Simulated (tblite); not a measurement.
## Geometry relaxation, with input and output: C₆H₁₀O₂Si

- system: C₆H₁₀O₂Si
- method: GFN2-xTB geometry optimisation, gas phase (tblite 0.8.0)

It belongs to a series of runs on one base structure; here: H on C replaced by CHO.

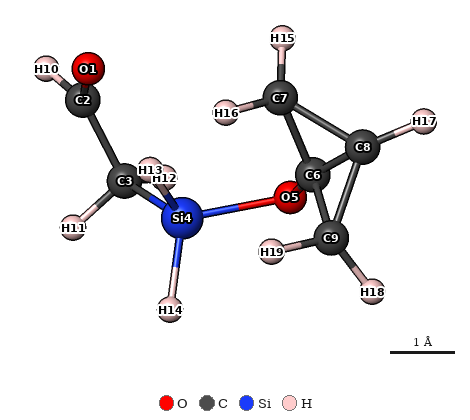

Figure 1. The input geometry (ball-and-stick view, seen at a tilt; atoms are numbered from 1 in the order of the input).

Summary

| quantity | value |
| --- | --- |
| outcome | converged |
| total energy | −755.4457 eV |
| hardware | 1 CPU thread, shared host |
| wall time | 1.7 s |
| peak memory | 0.18 GiB |

Input file
```
{"job": {"kind": "relax", "xc": "GFN2-xTB", "basis": "xTB"}, "charge": 0, "multiplicity": 1}
O      2.214300     1.546100     0.129000
C      2.881500     0.608800     0.426700
C      2.472700    -0.810600     0.237600
Si     0.776600    -0.737500    -0.547000
O     -0.502100    -1.033400     0.588300
C     -1.454400    -0.233500     0.290900
C     -1.420300     1.319400     0.268000
C     -2.637700     0.408700     0.369700
C     -2.486900    -0.483100    -0.854700
H      3.859000     0.758000     0.889600
H      3.136500    -1.225700    -0.542900
H      2.518000    -1.437300     1.127800
H      0.567600     0.625700    -1.034300
H      0.644900    -1.690100    -1.661300
H     -1.002000     1.737500     1.199600
H     -1.119800     1.713800    -0.682100
H     -3.490800     0.547300     0.995400
H     -2.886300    -1.520800    -0.835600
H     -2.080600    -0.084200    -1.797500
```

The first line tells a small driver script what to run in tblite; the rest is the geometry in Å.

Run as:
```bash
OMP_NUM_THREADS=1 python <driver script> task.json out
```

Output
```
step      E/eV     max force
  0    -753.37557    4.502
  1    -753.90210    1.973
  2    -754.12907    1.752
  3    -754.21913    0.808
  4    -754.27489    0.989
  5    -754.34353    0.547
  6    -754.39965    0.568
  7    -754.45883    0.786
  8    -754.52063    0.819
  9    -754.58968    0.669
 10    -754.64669    0.653
 11    -754.69771    0.671
 12    -754.74781    0.692
 13    -754.80386    0.677
 14    -754.86728    0.550
 15    -754.92737    0.491
 16    -754.96856    0.496
 17    -754.99711    0.470
 18    -755.02342    0.395
 19    -755.05148    0.387
 20    -755.07854    0.376
 21    -755.10041    0.462
 22    -755.11731    0.424
 23    -755.13091    0.320
 24    -755.14491    0.241
 25    -755.15381    0.272
 26    -755.16141    0.280
 27    -755.16517    0.182
 28    -755.16766    0.129
 29    -755.17010    0.124
 30    -755.17269    0.171
 31    -755.17513    0.176
 32    -755.17774    0.177
 33    -755.18113    0.219
 34    -755.18585    0.228
 35    -755.19073    0.180
 36    -755.19514    0.158
 37    -755.19889    0.169
 38    -755.20253    0.249
 39    -755.20662    0.267
 40    -755.21101    0.178
 41    -755.21440    0.131
 42    -755.21648    0.088
 43    -755.21799    0.090
 44    -755.21955    0.087
 45    -755.22117    0.091
 46    -755.22265    0.086
 47    -755.22381    0.078
 48    -755.22476    0.082
 49    -755.22561    0.070
 50    -755.22637    0.059
 51    -755.22708    0.066
 52    -755.22781    0.064
 53    -755.22861    0.086
 54    -755.22951    0.080
 55    -755.23044    0.057
 56    -755.23126    0.061
 57    -755.23186    0.065
 58    -755.23234    0.064
 59    -755.23288    0.061
 60    -755.23354    0.066
 61    -755.23433    0.097
 62    -755.23523    0.094
 63    -755.23622    0.153
 64    -755.23746    0.106
 65    -755.23896    0.185
 66    -755.24133    0.141
 67    -755.24343    0.226
 68    -755.24488    0.290
 69    -755.24555    0.313
 70    -755.24753    0.066
 71    -755.24844    0.061
 72    -755.25020    0.136
 73    -755.25094    0.105
 74    -755.25298    0.175
 75    -755.25439    0.136
 76    -755.25480    0.381
 77    -755.25651    0.071
 78    -755.25744    0.071
 79    -755.25914    0.076
 80    -755.26040    0.140
 81    -755.26285    0.247
 82    -755.26558    0.132
 83    -755.26662    0.630
 84    -755.26909    0.120
 85    -755.27052    0.144
 86    -755.27211    0.698
 87    -755.27464    0.089
 88    -755.27593    0.105
 89    -755.27773    0.679
 90    -755.28064    0.083
 91    -755.28242    0.071
 92    -755.27900    1.181
 93    -755.28848    0.170
 94    -755.29069    0.110
 95    -755.27545    1.619
 96    -755.29430    0.108
 97    -755.29644    0.121
 98    -755.29031    1.438
 99    -755.30207    0.214
100    -755.30445    0.250
101    -755.30720    0.864
102    -755.31088    0.326
103    -755.31291    0.227
104    -755.31907    0.216
105    -755.32204    0.198
106    -755.32572    0.164
107    -755.32819    0.121
108    -755.33144    0.207
109    -755.33392    0.192
110    -755.33565    0.130
111    -755.33756    0.111
112    -755.33986    0.170
113    -755.34133    0.186
114    -755.34306    0.158
115    -755.34468    0.124
116    -755.34629    0.081
117    -755.34780    0.114
118    -755.34907    0.141
119    -755.35022    0.201
120    -755.35166    0.139
121    -755.35378    0.071
122    -755.35504    0.063
123    -755.35648    0.061
124    -755.35728    0.064
125    -755.35818    0.072
126    -755.35927    0.085
127    -755.36068    0.088
128    -755.36182    0.126
129    -755.36301    0.074
130    -755.36414    0.068
131    -755.36593    0.070
132    -755.36747    0.076
133    -755.36992    0.129
134    -755.37221    0.113
135    -755.37451    0.085
136    -755.37571    0.071
137    -755.37611    0.141
138    -755.37669    0.072
139    -755.37715    0.060
140    -755.37779    0.047
141    -755.37904    0.057
142    -755.37946    0.064
143    -755.37989    0.041
144    -755.38009    0.051
145    -755.38029    0.032
146    -755.38042    0.024
147    -755.38053    0.022
148    -755.38066    0.030
149    -755.38087    0.037
150    -755.38118    0.033
151    -755.38159    0.032
152    -755.38207    0.043
153    -755.38260    0.052
154    -755.38320    0.055
155    -755.38389    0.051
156    -755.38459    0.043
157    -755.38514    0.040
158    -755.38550    0.038
159    -755.38572    0.025
160    -755.38587    0.020
161    -755.38600    0.025
162    -755.38609    0.021
163    -755.38616    0.018
164    -755.38621    0.013
165    -755.38626    0.020
166    -755.38633    0.027
167    -755.38642    0.027
168    -755.38652    0.022
169    -755.38663    0.021
170    -755.38674    0.024
171    -755.38685    0.025
172    -755.38697    0.029
173    -755.38715    0.031
174    -755.38746    0.039
175    -755.38798    0.057
176    -755.38889    0.069
177    -755.39049    0.112
178    -755.39303    0.181
179    -755.39654    0.181
180    -755.39657    0.248
181    -755.40056    0.275
182    -755.40443    0.160
183    -755.40563    0.178
184    -755.40799    0.136
185    -755.41075    0.077
186    -755.41413    0.123
187    -755.41788    0.141
188    -755.42009    0.115
189    -755.42291    0.118
190    -755.42254    0.317
191    -755.42592    0.171
192    -755.42722    0.089
193    -755.42962    0.116
194    -755.43152    0.317
195    -755.43294    0.107
196    -755.43400    0.074
197    -755.43492    0.136
198    -755.43543    0.106
199    -755.43567    0.043
200    -755.43595    0.068
201    -755.43624    0.044
202    -755.43659    0.045
203    -755.43688    0.039
204    -755.43712    0.039
205    -755.43732    0.034
206    -755.43757    0.033
207    -755.43787    0.049
208    -755.43816    0.085
209    -755.43853    0.067
210    -755.43895    0.050
211    -755.43944    0.046
212    -755.43967    0.045
213    -755.43995    0.044
214    -755.44026    0.041
215    -755.44046    0.051
216    -755.44063    0.043
217    -755.44077    0.046
218    -755.44095    0.042
219    -755.44114    0.038
220    -755.44130    0.027
221    -755.44148    0.028
222    -755.44167    0.034
223    -755.44173    0.055
224    -755.44201    0.038
225    -755.44219    0.033
226    -755.44251    0.050
227    -755.44273    0.033
228    -755.44297    0.038
229    -755.44318    0.028
230    -755.44334    0.042
231    -755.44346    0.032
232    -755.44347    0.050
233    -755.44358    0.014
234    -755.44361    0.015
235    -755.44366    0.015
236    -755.44370    0.017
237    -755.44375    0.015
238    -755.44379    0.017
239    -755.44384    0.022
240    -755.44392    0.021
241    -755.44400    0.023
242    -755.44407    0.030
243    -755.44415    0.017
244    -755.44424    0.023
245    -755.44436    0.028
246    -755.44445    0.024
247    -755.44456    0.019
248    -755.44463    0.026
249    -755.44468    0.057
250    -755.44473    0.037
251    -755.44484    0.018
252    -755.44495    0.029
253    -755.44512    0.024
254    -755.44520    0.018
255    -755.44533    0.016
256    -755.44544    0.018
257    -755.44539    0.074
258    -755.44554    0.016
259    -755.44558    0.014
260    -755.44562    0.013
261    -755.44564    0.011
262    -755.44566    0.008
```

Trajectory as extended XYZ (Å, eV, eV/Å), 6 of the 263 frames kept, from step=0 to step=262
```
19
Properties=species:S:1:pos:R:3:forces:R:3 step=0 energy=-753.37557
O     2.2143    1.5461    0.1290   -0.1500   0.8950  -0.0540
C     2.8815    0.6088    0.4267    0.3300  -0.7260   0.6370
C     2.4727   -0.8106    0.2376    0.0910  -0.2960  -0.5820
Si    0.7766   -0.7375   -0.5470   -1.3810  -0.4180   0.1490
O    -0.5021   -1.0334    0.5883    4.0270  -1.9410   0.5360
C    -1.4544   -0.2335    0.2909    0.8020   0.4740  -1.8670
C    -1.4203    1.3194    0.2680   -0.3640  -1.8470   0.0120
C    -2.6377    0.4087    0.3697   -3.8400   2.0270   0.4060
C    -2.4869   -0.4831   -0.8547    1.5700   0.5710   0.4880
H     3.8590    0.7580    0.8896    0.5120  -0.0090   0.1740
H     3.1365   -1.2257   -0.5429   -0.0600   0.0480   0.6210
H     2.5180   -1.4373    1.1278    0.3580   0.2910  -0.0710
H     0.5676    0.6257   -1.0343    0.0910  -0.5320  -0.3120
H     0.6449   -1.6901   -1.6613   -0.0480  -0.0350   0.2160
H    -1.0020    1.7375    1.1996   -0.4310  -0.0970  -0.8340
H    -1.1198    1.7138   -0.6821   -0.3340   0.7060   0.0440
H    -3.4908    0.5473    0.9954   -0.3370  -0.0870   0.2380
H    -2.8863   -1.5208   -0.8356    0.1970   1.1820  -0.1240
H    -2.0806   -0.0842   -1.7975   -1.0310  -0.2040   0.3230
19
Properties=species:S:1:pos:R:3:forces:R:3 step=52 energy=-755.22781
O     2.3644    1.4706    0.2942    0.0510  -0.0120  -0.0190
C     2.9849    0.4896    0.5981    0.0160  -0.0160   0.0120
C     2.5790   -0.9029    0.2656    0.0120   0.0140   0.0250
Si    1.0563   -0.8844   -0.8797    0.0490  -0.0080   0.0380
O    -0.1207   -0.3666    0.1082   -0.0060  -0.0100  -0.0040
C    -1.3256    0.2002   -0.1357    0.0030   0.0030  -0.0340
C    -1.8666    1.5357    0.2610    0.0090  -0.0220   0.0070
C    -2.6222    0.2689    0.5686   -0.0370  -0.0050   0.0320
C    -2.5527   -0.2996   -0.8248   -0.0160  -0.0280   0.0350
H     3.9375    0.5763    1.1642   -0.0320   0.0080   0.0150
H     3.4329   -1.4163   -0.1771   -0.0490  -0.0020  -0.0410
H     2.3798   -1.4241    1.2040   -0.0250   0.0240   0.0000
H     1.2977   -0.0119   -2.0236   -0.0260  -0.0090  -0.0190
H     0.7592   -2.2511   -1.3260   -0.0030   0.0300  -0.0090
H    -1.3755    2.0391    1.0836   -0.0070   0.0020  -0.0220
H    -2.2450    2.2025   -0.5061    0.0010   0.0170   0.0060
H    -3.0510   -0.1096    1.4695    0.0100   0.0000   0.0190
H    -2.6638   -1.3712   -0.9295    0.0320  -0.0210  -0.0090
H    -2.9784    0.2640   -1.6471    0.0160   0.0350  -0.0340
19
Properties=species:S:1:pos:R:3:forces:R:3 step=105 energy=-755.32204
O     3.5974    1.1219   -0.3398    0.0700  -0.1280   0.1070
C     3.1708    0.3806    0.5087   -0.1410   0.1340  -0.0390
C     2.6082   -0.9638    0.2520   -0.0720   0.0070  -0.0290
Si    1.0199   -0.7529   -0.8023    0.0120   0.0670  -0.0750
O    -0.0402    0.0199    0.1564    0.0120   0.0250   0.0050
C    -1.3264    0.3831   -0.1045    0.0320  -0.0370   0.0000
C    -2.1239    1.5720    0.3241    0.0500  -0.0140  -0.0200
C    -2.6195    0.1744    0.5914    0.0300  -0.0080   0.0100
C    -2.4271   -0.3332   -0.8123    0.0030  -0.0360   0.0160
H     3.1231    0.7145    1.5680    0.0010  -0.0530  -0.0730
H     3.2841   -1.5313   -0.3844   -0.0080   0.0390   0.0000
H     2.4371   -1.5174    1.1701   -0.0030   0.0250   0.0240
H     1.3167    0.0611   -1.9732    0.0240   0.0060  -0.0770
H     0.5343   -2.0719   -1.2269    0.0080   0.0060   0.0970
H    -1.7612    2.1551    1.1607    0.0190  -0.0540   0.0010
H    -2.6228    2.1635   -0.4375    0.0110   0.0080   0.0250
H    -2.9210   -0.3156    1.4889   -0.0710   0.0100   0.0190
H    -2.3055   -1.4004   -0.9432   -0.0110  -0.0210  -0.0080
H    -2.9540    0.1497   -1.6288    0.0340   0.0270   0.0160
19
Properties=species:S:1:pos:R:3:forces:R:3 step=157 energy=-755.38514
O     3.8844    1.0621   -0.1216    0.0100   0.0320  -0.0220
C     3.0305    0.4754    0.4887    0.0080  -0.0260   0.0190
C     2.5792   -0.9046    0.2170   -0.0060   0.0010   0.0020
Si    1.0235   -0.8504   -0.8942    0.0130  -0.0260  -0.0280
O     0.0324    0.1037   -0.0397    0.0200  -0.0180  -0.0010
C    -1.2796    0.4169   -0.1643    0.0150  -0.0220   0.0050
C    -2.0511    1.5314    0.4568   -0.0130   0.0120   0.0100
C    -2.5056    0.1038    0.6149    0.0070   0.0320   0.0190
C    -2.4226   -0.2576   -0.8433    0.0210   0.0060  -0.0180
H     2.4843    0.9711    1.3155   -0.0080   0.0040  -0.0020
H     3.3516   -1.4509   -0.3184   -0.0150  -0.0150  -0.0150
H     2.3417   -1.4209    1.1441    0.0000   0.0150   0.0120
H     1.2990   -0.2934   -2.2163   -0.0010   0.0150   0.0110
H     0.5100   -2.2171   -1.0359   -0.0130   0.0050   0.0280
H    -1.6081    2.0157    1.3170   -0.0210   0.0050   0.0180
H    -2.6206    2.1998   -0.1802   -0.0010   0.0060  -0.0010
H    -2.7472   -0.4709    1.4809    0.0060  -0.0110  -0.0130
H    -2.2959   -1.3030   -1.0921   -0.0070  -0.0160  -0.0170
H    -3.0157    0.2981   -1.5616   -0.0150   0.0000  -0.0080
19
Properties=species:S:1:pos:R:3:forces:R:3 step=210 energy=-755.43895
O     3.8055    0.8085   -0.9090   -0.0240  -0.0190   0.0360
C     3.0933    0.5507    0.0260    0.0260   0.0290  -0.0320
C     2.5992   -0.7941    0.3861    0.0260   0.0120  -0.0120
Si    0.9004   -1.0605   -0.4443    0.0010   0.0130  -0.0260
O     0.0719    0.2499    0.0329   -0.0420  -0.0140   0.0090
C    -1.2356    0.5598   -0.1253   -0.0160  -0.0030  -0.0060
C    -2.1790    1.2402    0.8084    0.0020   0.0090  -0.0300
C    -2.5241   -0.1034    0.2267    0.0260  -0.0140  -0.0230
C    -2.2164    0.2375   -1.2042    0.0200   0.0000  -0.0120
H     2.7148    1.3546    0.6883    0.0090   0.0070  -0.0150
H     3.2687   -1.5590    0.0023    0.0040  -0.0150  -0.0030
H     2.5097   -0.8923    1.4643   -0.0190  -0.0060   0.0190
H     1.0076   -1.1139   -1.9014    0.0010  -0.0040   0.0180
H     0.3070   -2.2985    0.0697   -0.0050  -0.0130  -0.0020
H    -1.9036    1.2781    1.8550   -0.0020  -0.0040  -0.0190
H    -2.7126    2.1190    0.4615   -0.0160  -0.0040   0.0210
H    -2.7944   -1.0274    0.6863   -0.0060   0.0010   0.0190
H    -1.9584   -0.5806   -1.8678   -0.0140   0.0320   0.0320
H    -2.7637    1.0404   -1.6882    0.0290  -0.0080   0.0230
19
Properties=species:S:1:pos:R:3:forces:R:3 step=262 energy=-755.44566
O     3.8468    0.2979   -1.3045   -0.0040   0.0000   0.0070
C     3.1649    0.4396   -0.3234    0.0030   0.0020  -0.0010
C     2.6092   -0.6544    0.4987    0.0050   0.0010   0.0010
Si    0.8655   -1.0743   -0.1576   -0.0020  -0.0020   0.0030
O     0.0524    0.2982    0.1468   -0.0030   0.0020  -0.0030
C    -1.2526    0.6010   -0.0430   -0.0010  -0.0010   0.0010
C    -2.3304    0.9024    0.9443    0.0030  -0.0010  -0.0020
C    -2.5210   -0.1817   -0.0792    0.0000  -0.0010  -0.0020
C    -2.0957    0.6224   -1.2749    0.0030   0.0000   0.0030
H     2.8656    1.4511    0.0160    0.0020  -0.0020  -0.0030
H     3.2178   -1.5493    0.3977   -0.0060   0.0010  -0.0010
H     2.5496   -0.3618    1.5439    0.0000   0.0010  -0.0040
H     0.8798   -1.3954   -1.5828    0.0030   0.0010  -0.0010
H     0.3181   -2.1998    0.6056   -0.0010  -0.0030  -0.0010
H    -2.1610    0.5975    1.9693   -0.0030  -0.0010  -0.0040
H    -2.8912    1.8260    0.8482    0.0020   0.0030  -0.0020
H    -2.7650   -1.2153    0.0240    0.0000  -0.0010   0.0010
H    -1.7226    0.0792   -2.1341   -0.0030   0.0020   0.0020
H    -2.6400    1.5260   -1.5280    0.0020  -0.0040   0.0060
```

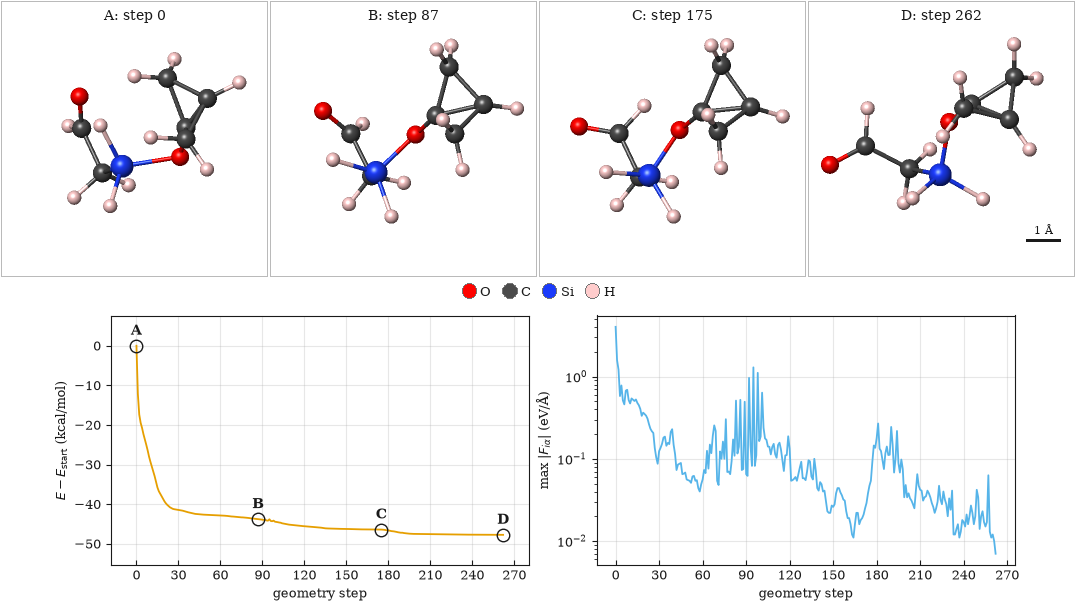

Figure 2. Frames of the relaxation (ball-and-stick view, seen at a tilt) above the curves, on which the letters mark them (steps are counted from 0).

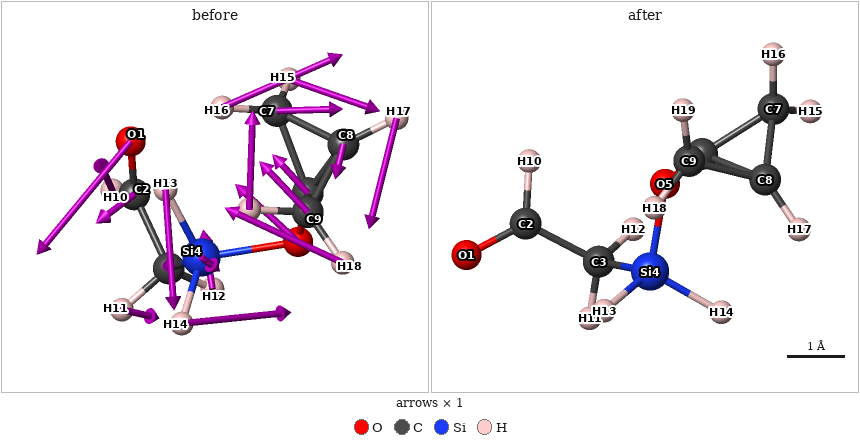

Figure 3. Before (left) and after (right) the relaxation, at one scale (ball-and-stick view, seen at a tilt). The pink arrows give the displacements, at true length. O1 moves most after the best rigid fit: 2.61 Å. Largest moves by element: O 2.61 Å, H 2.37 Å, C 1.25 Å, Si 0.52 Å. Distances before and after: C6–C8 1.349 → 1.491 Å, Si4–O5 1.735 → 1.624 Å, O5–C6 1.279 → 1.353 Å, C6–C9 1.562 → 1.493 Å. Among the angles that change: O5–C6–C8 159.7° → 134.9°, Si4–O5–C6 106.9° → 130.2°, C3–Si4–O5 112.8° → 101.9°. Over 262 geometry steps the energy falls by 47.7 kcal/mol. The largest force component goes from 4 to 0.007 eV/Å. (Atoms are counted from 1 in the order of the input.)

Hardware: one thread of Arm Neoverse V2. The machine was shared with other jobs.
